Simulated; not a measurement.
Run report: CH5AlClNS, molecular dynamics (part 2 of 3)

CH5AlClNS; UKS PBE-D4/STO-3G. It belongs to a series of runs on one base structure; here: dynamics from the highest image of the converged band.

Geometry of the input (Å):
```
C  -0.9414  0.8105  1.1127
S  -0.1204  1.7451  -0.2413
Al 0.8570  0.1225  -1.1768
N  0.8087  -1.6432  -0.7349
Cl 2.0107  0.6588  -2.8357
H  -0.2196  0.3790  1.8350
H  -1.5862  1.5132  1.6722
H  -1.5888  -0.0103  0.7444
H  -0.2227  -1.9159  -0.6680
H  1.0861  -1.7109  0.2953
```

**Log, continued**
```
md step    84: t =    42.00 fs  T =   204.4 K  F+E_penalty+E_count = -32181.00872442 eV  E_kin = 0.211404 eV  conserved = -32180.79732002 eV  (21 SCF iters, 3 dispersion substeps)
md step    85: t =    42.50 fs  T =   202.9 K  F+E_penalty+E_count = -32181.00728290 eV  E_kin = 0.209845 eV  conserved = -32180.79743835 eV  (21 SCF iters, 3 dispersion substeps)
md step    86: t =    43.00 fs  T =   198.5 K  F+E_penalty+E_count = -32181.00281656 eV  E_kin = 0.205301 eV  conserved = -32180.79751597 eV  (21 SCF iters, 3 dispersion substeps)
md step    87: t =    43.50 fs  T =   190.2 K  F+E_penalty+E_count = -32180.99415158 eV  E_kin = 0.196653 eV  conserved = -32180.79749827 eV  (21 SCF iters, 3 dispersion substeps)
md step    88: t =    44.00 fs  T =   178.2 K  F+E_penalty+E_count = -32180.98159817 eV  E_kin = 0.184231 eV  conserved = -32180.79736736 eV  (21 SCF iters, 3 dispersion substeps)
md step    89: t =    44.50 fs  T =   164.4 K  F+E_penalty+E_count = -32180.96719929 eV  E_kin = 0.170037 eV  conserved = -32180.79716200 eV  (22 SCF iters, 3 dispersion substeps)
md step    90: t =    45.00 fs  T =   152.0 K  F+E_penalty+E_count = -32180.95411962 eV  E_kin = 0.157154 eV  conserved = -32180.79696594 eV  (22 SCF iters, 3 dispersion substeps)
md step    91: t =    45.50 fs  T =   143.6 K  F+E_penalty+E_count = -32180.94535677 eV  E_kin = 0.148489 eV  conserved = -32180.79686816 eV  (21 SCF iters, 3 dispersion substeps)
md step    92: t =    46.00 fs  T =   140.7 K  F+E_penalty+E_count = -32180.94239839 eV  E_kin = 0.145487 eV  conserved = -32180.79691157 eV  (22 SCF iters, 3 dispersion substeps)
md step    93: t =    46.50 fs  T =   142.6 K  F+E_penalty+E_count = -32180.94457469 eV  E_kin = 0.147508 eV  conserved = -32180.79706716 eV  (25 SCF iters, 3 dispersion substeps)
md step    94: t =    47.00 fs  T =   147.2 K  F+E_penalty+E_count = -32180.94948891 eV  E_kin = 0.152236 eV  conserved = -32180.79725267 eV  (22 SCF iters, 3 dispersion substeps)
md step    95: t =    47.50 fs  T =   151.7 K  F+E_penalty+E_count = -32180.95426786 eV  E_kin = 0.156888 eV  conserved = -32180.79737940 eV  (23 SCF iters, 3 dispersion substeps)
md step    96: t =    48.00 fs  T =   154.3 K  F+E_penalty+E_count = -32180.95691535 eV  E_kin = 0.159515 eV  conserved = -32180.79740025 eV  (23 SCF iters, 3 dispersion substeps)
md step    97: t =    48.50 fs  T =   154.5 K  F+E_penalty+E_count = -32180.95704587 eV  E_kin = 0.159717 eV  conserved = -32180.79732855 eV  (22 SCF iters, 3 dispersion substeps)
md step    98: t =    49.00 fs  T =   153.3 K  F+E_penalty+E_count = -32180.95570659 eV  E_kin = 0.158486 eV  conserved = -32180.79722060 eV  (21 SCF iters, 3 dispersion substeps)
md step    99: t =    49.50 fs  T =   152.2 K  F+E_penalty+E_count = -32180.95453637 eV  E_kin = 0.157398 eV  conserved = -32180.79713794 eV  (21 SCF iters, 3 dispersion substeps)
md step   100: t =    50.00 fs  T =   152.5 K  F+E_penalty+E_count = -32180.95482452 eV  E_kin = 0.157709 eV  conserved = -32180.79711545 eV  (22 SCF iters, 3 dispersion substeps)
md step   101: t =    50.50 fs  T =   154.5 K  F+E_penalty+E_count = -32180.95695227 eV  E_kin = 0.159798 eV  conserved = -32180.79715400 eV  (21 SCF iters, 3 dispersion substeps)
md step   102: t =    51.00 fs  T =   157.7 K  F+E_penalty+E_count = -32180.96034909 eV  E_kin = 0.163115 eV  conserved = -32180.79723368 eV  (22 SCF iters, 3 dispersion substeps)
md step   103: t =    51.50 fs  T =   161.0 K  F+E_penalty+E_count = -32180.96378994 eV  E_kin = 0.166462 eV  conserved = -32180.79732815 eV  (22 SCF iters, 3 dispersion substeps)
md step   104: t =    52.00 fs  T =   162.9 K  F+E_penalty+E_count = -32180.96582182 eV  E_kin = 0.168413 eV  conserved = -32180.79740839 eV  (27 SCF iters, 3 dispersion substeps)
md step   105: t =    52.50 fs  T =   162.3 K  F+E_penalty+E_count = -32180.96524443 eV  E_kin = 0.167803 eV  conserved = -32180.79744156 eV  (27 SCF iters, 3 dispersion substeps)
md step   106: t =    53.00 fs  T =   158.8 K  F+E_penalty+E_count = -32180.96162828 eV  E_kin = 0.164229 eV  conserved = -32180.79739954 eV  (26 SCF iters, 3 dispersion substeps)
md step   107: t =    53.50 fs  T =   153.2 K  F+E_penalty+E_count = -32180.95573066 eV  E_kin = 0.158454 eV  conserved = -32180.79727704 eV  (26 SCF iters, 3 dispersion substeps)
md step   108: t =    54.00 fs  T =   147.4 K  F+E_penalty+E_count = -32180.94954119 eV  E_kin = 0.152435 eV  conserved = -32180.79710598 eV  (21 SCF iters, 3 dispersion substeps)
md step   109: t =    54.50 fs  T =   143.9 K  F+E_penalty+E_count = -32180.94575963 eV  E_kin = 0.148810 eV  conserved = -32180.79694987 eV  (22 SCF iters, 3 dispersion substeps)
md step   110: t =    55.00 fs  T =   145.0 K  F+E_penalty+E_count = -32180.94680710 eV  E_kin = 0.149931 eV  conserved = -32180.79687577 eV  (22 SCF iters, 3 dispersion substeps)
md step   111: t =    55.50 fs  T =   151.7 K  F+E_penalty+E_count = -32180.95380265 eV  E_kin = 0.156885 eV  conserved = -32180.79691762 eV  (26 SCF iters, 3 dispersion substeps)
md step   112: t =    56.00 fs  T =   163.4 K  F+E_penalty+E_count = -32180.96605923 eV  E_kin = 0.169006 eV  conserved = -32180.79705322 eV  (26 SCF iters, 3 dispersion substeps)
md step   113: t =    56.50 fs  T =   178.2 K  F+E_penalty+E_count = -32180.98143559 eV  E_kin = 0.184223 eV  conserved = -32180.79721243 eV  (26 SCF iters, 3 dispersion substeps)
md step   114: t =    57.00 fs  T =   193.5 K  F+E_penalty+E_count = -32180.99741019 eV  E_kin = 0.200094 eV  conserved = -32180.79731617 eV  (26 SCF iters, 3 dispersion substeps)
md step   115: t =    57.50 fs  T =   207.9 K  F+E_penalty+E_count = -32181.01228856 eV  E_kin = 0.214965 eV  conserved = -32180.79732316 eV  (26 SCF iters, 3 dispersion substeps)
md step   116: t =    58.00 fs  T =   221.1 K  F+E_penalty+E_count = -32181.02584222 eV  E_kin = 0.228589 eV  conserved = -32180.79725354 eV  (26 SCF iters, 3 dispersion substeps)
md step   117: t =    58.50 fs  T =   233.9 K  F+E_penalty+E_count = -32181.03903073 eV  E_kin = 0.241860 eV  conserved = -32180.79717024 eV  (26 SCF iters, 3 dispersion substeps)
md step   118: t =    59.00 fs  T =   247.5 K  F+E_penalty+E_count = -32181.05307645 eV  E_kin = 0.255943 eV  conserved = -32180.79713320 eV  (26 SCF iters, 3 dispersion substeps)
md step   119: t =    59.50 fs  T =   262.5 K  F+E_penalty+E_count = -32181.06856717 eV  E_kin = 0.271405 eV  conserved = -32180.79716173 eV  (26 SCF iters, 3 dispersion substeps)
md step   120: t =    60.00 fs  T =   278.4 K  F+E_penalty+E_count = -32181.08513845 eV  E_kin = 0.287904 eV  conserved = -32180.79723420 eV  (26 SCF iters, 3 dispersion substeps)
md step   121: t =    60.50 fs  T =   294.4 K  F+E_penalty+E_count = -32181.10176395 eV  E_kin = 0.304449 eV  conserved = -32180.79731466 eV  (26 SCF iters, 3 dispersion substeps)
md step   122: t =    61.00 fs  T =   309.4 K  F+E_penalty+E_count = -32181.11727410 eV  E_kin = 0.319895 eV  conserved = -32180.79737928 eV  (26 SCF iters, 3 dispersion substeps)
md step   123: t =    61.50 fs  T =   322.3 K  F+E_penalty+E_count = -32181.13072861 eV  E_kin = 0.333309 eV  conserved = -32180.79742006 eV  (26 SCF iters, 3 dispersion substeps)
md step   124: t =    62.00 fs  T =   332.8 K  F+E_penalty+E_count = -32181.14156330 eV  E_kin = 0.344130 eV  conserved = -32180.79743366 eV  (26 SCF iters, 3 dispersion substeps)
md step   125: t =    62.50 fs  T =   340.6 K  F+E_penalty+E_count = -32181.14964288 eV  E_kin = 0.352224 eV  conserved = -32180.79741852 eV  (26 SCF iters, 3 dispersion substeps)
md step   126: t =    63.00 fs  T =   346.1 K  F+E_penalty+E_count = -32181.15529741 eV  E_kin = 0.357926 eV  conserved = -32180.79737155 eV  (25 SCF iters, 3 dispersion substeps)
md step   127: t =    63.50 fs  T =   350.1 K  F+E_penalty+E_count = -32181.15932599 eV  E_kin = 0.362025 eV  conserved = -32180.79730144 eV  (26 SCF iters, 3 dispersion substeps)
md step   128: t =    64.00 fs  T =   353.6 K  F+E_penalty+E_count = -32181.16285769 eV  E_kin = 0.365632 eV  conserved = -32180.79722585 eV  (26 SCF iters, 3 dispersion substeps)
md step   129: t =    64.50 fs  T =   357.7 K  F+E_penalty+E_count = -32181.16707319 eV  E_kin = 0.369907 eV  conserved = -32180.79716657 eV  (26 SCF iters, 3 dispersion substeps)
md step   130: t =    65.00 fs  T =   363.3 K  F+E_penalty+E_count = -32181.17286818 eV  E_kin = 0.375728 eV  conserved = -32180.79714059 eV  (26 SCF iters, 3 dispersion substeps)
md step   131: t =    65.50 fs  T =   370.8 K  F+E_penalty+E_count = -32181.18059863 eV  E_kin = 0.383448 eV  conserved = -32180.79715051 eV  (26 SCF iters, 3 dispersion substeps)
md step   132: t =    66.00 fs  T =   379.9 K  F+E_penalty+E_count = -32181.19004796 eV  E_kin = 0.392866 eV  conserved = -32180.79718184 eV  (26 SCF iters, 3 dispersion substeps)
md step   133: t =    66.50 fs  T =   390.1 K  F+E_penalty+E_count = -32181.20065639 eV  E_kin = 0.403445 eV  conserved = -32180.79721177 eV  (26 SCF iters, 3 dispersion substeps)
md step   134: t =    67.00 fs  T =   401.0 K  F+E_penalty+E_count = -32181.21186196 eV  E_kin = 0.414631 eV  conserved = -32180.79723093 eV  (26 SCF iters, 3 dispersion substeps)
md step   135: t =    67.50 fs  T =   412.0 K  F+E_penalty+E_count = -32181.22325432 eV  E_kin = 0.426001 eV  conserved = -32180.79725373 eV  (26 SCF iters, 3 dispersion substeps)
md step   136: t =    68.00 fs  T =   422.7 K  F+E_penalty+E_count = -32181.23439892 eV  E_kin = 0.437096 eV  conserved = -32180.79730245 eV  (25 SCF iters, 3 dispersion substeps)
md step   137: t =    68.50 fs  T =   432.4 K  F+E_penalty+E_count = -32181.24455690 eV  E_kin = 0.447179 eV  conserved = -32180.79737824 eV  (25 SCF iters, 3 dispersion substeps)
md step   138: t =    69.00 fs  T =   440.2 K  F+E_penalty+E_count = -32181.25270154 eV  E_kin = 0.455251 eV  conserved = -32180.79745022 eV  (25 SCF iters, 3 dispersion substeps)
md step   139: t =    69.50 fs  T =   445.3 K  F+E_penalty+E_count = -32181.25796803 eV  E_kin = 0.460491 eV  conserved = -32180.79747667 eV  (26 SCF iters, 3 dispersion substeps)
md step   140: t =    70.00 fs  T =   447.5 K  F+E_penalty+E_count = -32181.26023605 eV  E_kin = 0.462799 eV  conserved = -32180.79743690 eV  (26 SCF iters, 3 dispersion substeps)
md step   141: t =    70.50 fs  T =   447.8 K  F+E_penalty+E_count = -32181.26039593 eV  E_kin = 0.463050 eV  conserved = -32180.79734625 eV  (25 SCF iters, 3 dispersion substeps)
md step   142: t =    71.00 fs  T =   447.6 K  F+E_penalty+E_count = -32181.26009071 eV  E_kin = 0.462846 eV  conserved = -32180.79724447 eV  (25 SCF iters, 3 dispersion substeps)
md step   143: t =    71.50 fs  T =   448.6 K  F+E_penalty+E_count = -32181.26108773 eV  E_kin = 0.463913 eV  conserved = -32180.79717444 eV  (26 SCF iters, 3 dispersion substeps)
md step   144: t =    72.00 fs  T =   452.0 K  F+E_penalty+E_count = -32181.26460369 eV  E_kin = 0.467439 eV  conserved = -32180.79716440 eV  (26 SCF iters, 3 dispersion substeps)
md step   145: t =    72.50 fs  T =   458.0 K  F+E_penalty+E_count = -32181.27086237 eV  E_kin = 0.473644 eV  conserved = -32180.79721862 eV  (27 SCF iters, 3 dispersion substeps)
md step   146: t =    73.00 fs  T =   465.8 K  F+E_penalty+E_count = -32181.27903359 eV  E_kin = 0.481718 eV  conserved = -32180.79731579 eV  (26 SCF iters, 3 dispersion substeps)
md step   147: t =    73.50 fs  T =   474.0 K  F+E_penalty+E_count = -32181.28758508 eV  E_kin = 0.490173 eV  conserved = -32180.79741203 eV  (26 SCF iters, 3 dispersion substeps)
md step   148: t =    74.00 fs  T =   481.1 K  F+E_penalty+E_count = -32181.29497411 eV  E_kin = 0.497518 eV  conserved = -32180.79745611 eV  (26 SCF iters, 3 dispersion substeps)
md step   149: t =    74.50 fs  T =   486.5 K  F+E_penalty+E_count = -32181.30044305 eV  E_kin = 0.503031 eV  conserved = -32180.79741233 eV  (26 SCF iters, 3 dispersion substeps)
md step   150: t =    75.00 fs  T =   490.6 K  F+E_penalty+E_count = -32181.30455677 eV  E_kin = 0.507273 eV  conserved = -32180.79728422 eV  (26 SCF iters, 3 dispersion substeps)
md step   151: t =    75.50 fs  T =   495.1 K  F+E_penalty+E_count = -32181.30914134 eV  E_kin = 0.512021 eV  conserved = -32180.79712056 eV  (26 SCF iters, 3 dispersion substeps)
md step   152: t =    76.00 fs  T =   502.4 K  F+E_penalty+E_count = -32181.31653925 eV  E_kin = 0.519541 eV  conserved = -32180.79699859 eV  (26 SCF iters, 3 dispersion substeps)
md step   153: t =    76.50 fs  T =   513.9 K  F+E_penalty+E_count = -32181.32844415 eV  E_kin = 0.531454 eV  conserved = -32180.79699013 eV  (26 SCF iters, 3 dispersion substeps)
md step   154: t =    77.00 fs  T =   529.7 K  F+E_penalty+E_count = -32181.34483715 eV  E_kin = 0.547713 eV  conserved = -32180.79712457 eV  (26 SCF iters, 3 dispersion substeps)
md step   155: t =    77.50 fs  T =   547.6 K  F+E_penalty+E_count = -32181.36358587 eV  E_kin = 0.566221 eV  conserved = -32180.79736490 eV  (25 SCF iters, 3 dispersion substeps)
md step   156: t =    78.00 fs  T =   564.2 K  F+E_penalty+E_count = -32181.38103174 eV  E_kin = 0.583413 eV  conserved = -32180.79761865 eV  (25 SCF iters, 3 dispersion substeps)
md step   157: t =    78.50 fs  T =   576.0 K  F+E_penalty+E_count = -32181.39339503 eV  E_kin = 0.595614 eV  conserved = -32180.79778074 eV  (26 SCF iters, 3 dispersion substeps)
these checks for a lower state are left out or cut short: starts, cluster_reference, orbital_swaps, neighbouring_geometries, increment
554 factors; integrals over basis functions are off by at most 4.5e-5 eV
mean field evaluation 1120: about -32181.2121 eV, gradient 6.1e-1 eV
mean field -32181.14511787 eV, -1182.6352699182 hartree, gradient 1.5e-5 eV, S^2 0.000000; 0 other end points of the search recorded, 0 dependent functions left out
the calculation of the forces begins
reference -32181.14514288 eV, -1182.6352708372 hartree; 32, 32 occupied and 10, 10 virtual orbitals, 554 factors
554 factors; integrals over basis functions are off by at most 4.5e-5 eV
mean field -32181.14511787 eV, -1182.6352699182 hartree, gradient 1.5e-5 eV, S^2 0.000000; 1 other end points of the search recorded, 0 dependent functions left out
the calculation of the forces begins
reference -32181.14514288 eV, -1182.6352708372 hartree; 32, 32 occupied and 10, 10 virtual orbitals, 554 factors
md step   158: t =    79.00 fs  T =   580.8 K  F+E_penalty+E_count = -32181.39834935 eV  E_kin = 0.600564 eV  conserved = -32180.79778567 eV  (25 SCF iters, 3 dispersion substeps)
```

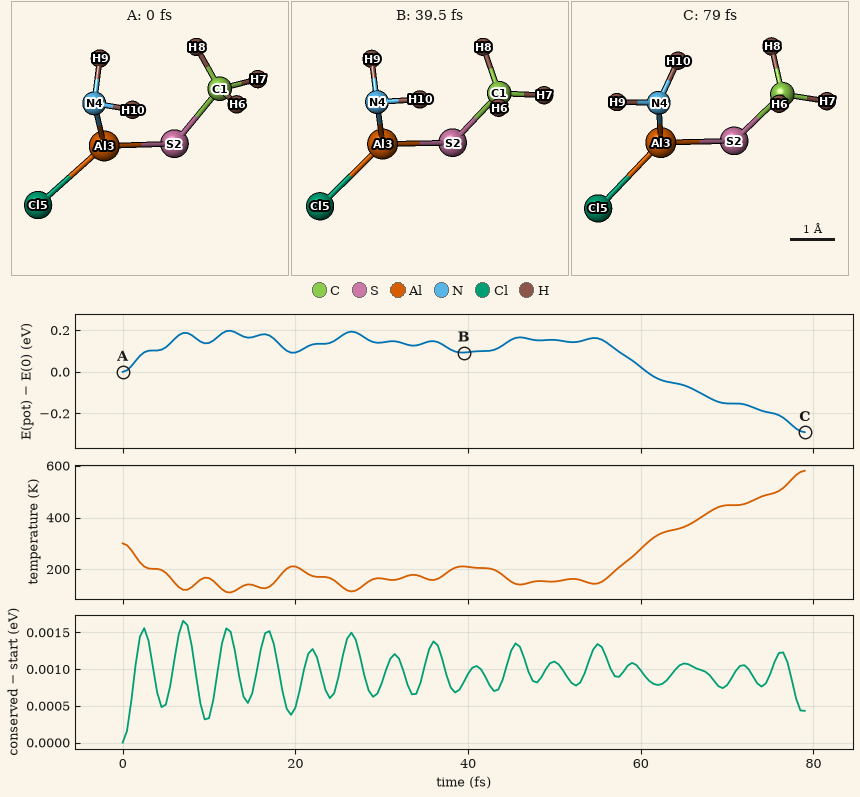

Figure 1. Frames of the molecular dynamics (ball-and-stick, seen at a tilt) above the curves, on which the letters mark them. The trajectory kept here has 159 frames over 79 fs. The temperature starts at 300 K, ranges from 110 to 581 K and averages 300 K over the second half. The potential energy ends 0.290 eV below its first value. The conserved quantity stays within 0.0017 eV. After an unweighted best fit of the last frame on the first, the root-mean-square displacement is 0.67 Å, and H9 has moved furthest (1.55 Å).

```
Total energy: -32181.39837436 eV, -1182.6445769225 hartree
Atom 0 at    -0.793378     0.851153     1.210721 Å, force    -0.448214    -1.236674    -0.252227 eV/Å
Atom 1 at    -0.183369     1.730810    -0.251213 Å, force     0.573519    -0.183776    -0.943212 eV/Å
Atom 2 at     0.781727     0.085374    -1.244592 Å, force    -0.191141     0.962525     0.262959 eV/Å
Atom 3 at     0.758135    -1.565629    -0.626592 Å, force    -0.045349     0.129085    -0.366240 eV/Å
Atom 4 at     2.073619     0.669710    -2.829108 Å, force    -0.341338    -0.406564     0.393933 eV/Å
Atom 5 at    -0.052729     0.092442     1.570756 Å, force    -0.339794     0.485635     0.279700 eV/Å
Atom 6 at    -1.007501     1.609373     1.976985 Å, force     0.047036    -0.080638     0.425426 eV/Å
Atom 7 at    -1.749496     0.288437     1.004572 Å, force     0.484834     0.388170     0.191702 eV/Å
Atom 8 at     1.119889    -2.281215    -1.314651 Å, force    -0.266125    -0.166943     0.437326 eV/Å
Atom 9 at    -0.099785    -1.951664    -0.132420 Å, force     0.526573     0.109179    -0.429367 eV/Å
Dipole moment:    -0.521365    -0.550337     0.378249 e Å
```

**Trajectory as extended XYZ (Å, eV, eV/Å), 20 of the 159 frames kept, from step=0 to step=158**
```
10
Properties=species:S:1:pos:R:3:forces:R:3 step=0 time_fs=0.0 energy=-32181.10844 temperature=300.0
C    -0.9414    0.8105    1.1127    0.0064   0.0017  -0.0034
S    -0.1204    1.7451   -0.2413   -0.0028   0.0023  -0.0013
Al    0.8570    0.1225   -1.1768   -0.0028   0.0062   0.0019
N     0.8087   -1.6432   -0.7349    0.0204  -0.0090  -0.0166
Cl    2.0107    0.6588   -2.8357    0.0000  -0.0005   0.0010
H    -0.2196    0.3790    1.8350   -0.0027  -0.0022  -0.0001
H    -1.5862    1.5132    1.6722    0.0001  -0.0013   0.0018
H    -1.5888   -0.0103    0.7444   -0.0033   0.0009  -0.0006
H    -0.2227   -1.9159   -0.6680   -0.0140   0.0029   0.0096
H     1.0861   -1.7109    0.2953   -0.0013  -0.0011   0.0077
10
Properties=species:S:1:pos:R:3:forces:R:3 step=8 time_fs=4.0 energy=-32181.00593 temperature=201.5
C    -0.9428    0.7941    1.1287    0.4067   0.1767  -0.4089
S    -0.1205    1.7607   -0.2543   -0.4820  -0.5263   0.6732
Al    0.8474    0.1109   -1.1767    0.2741   0.3401  -0.0389
N     0.8076   -1.6557   -0.7223    0.1682   0.0077   0.3323
Cl    2.0187    0.6661   -2.8389   -0.1947  -0.1215   0.2462
H    -0.2048    0.3859    1.8319    0.4822  -0.6289  -0.1108
H    -1.5298    1.4267    1.8048   -0.5216   0.6927  -0.3660
H    -1.6078   -0.0159    0.7558    0.1854   0.0999   0.1173
H    -0.2385   -1.8685   -0.6850   -0.1376  -0.2288   0.1183
H     1.0579   -1.7456    0.3287   -0.1808   0.1884  -0.5628
```

Time and hardware: the PBE-D4/STO-3G dynamics run behind this (10 atoms in its input) took 9.1 min (wall time) on one thread of Arm Neoverse V1, with a peak memory of 0.12 GiB. Command: `dft run input.yaml --threads 1 --pin off --max-ram 2048MiB --backend cpu --events-out ev --progress --plain --runs-dir out`. The host was shared, and the program was a development build.
